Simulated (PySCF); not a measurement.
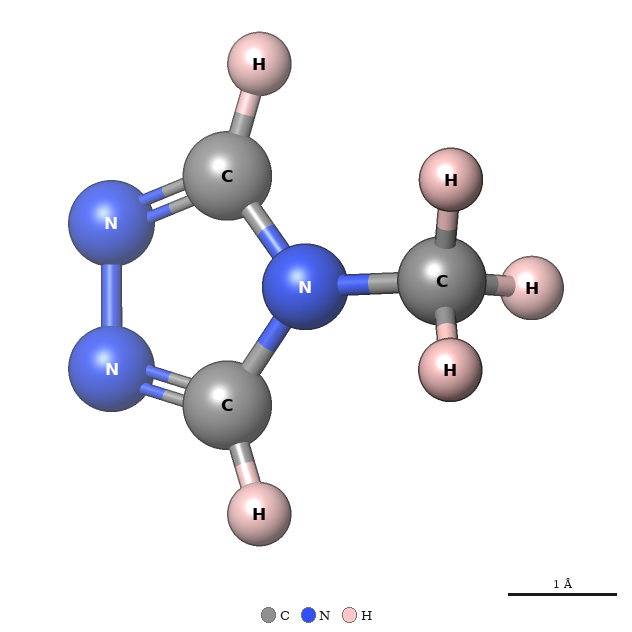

Distant atoms are faded towards the background colour. The computed structure is the end point of a PBE0-D3(BJ)/def2-SVP optimisation. No frequency run is at hand to confirm it as a minimum. Masses are those of the most abundant isotopes; constants are for the rigid equilibrium geometry.

### Classify the rotor and give the rotational constants (MHz).

An asymmetric top (Cs): A = 9598, B = 3686, C = 2710 MHz. Ray's parameter κ is −0.72, nearer the prolate limit.

Time and hardware: the PBE0-D3(BJ)/def2-SVP geometry optimisation behind this (11 atoms in its input) took 32 s (wall time) on one thread of Arm Neoverse V2, with a peak memory of 0.45 GiB. The host was shared with other jobs.
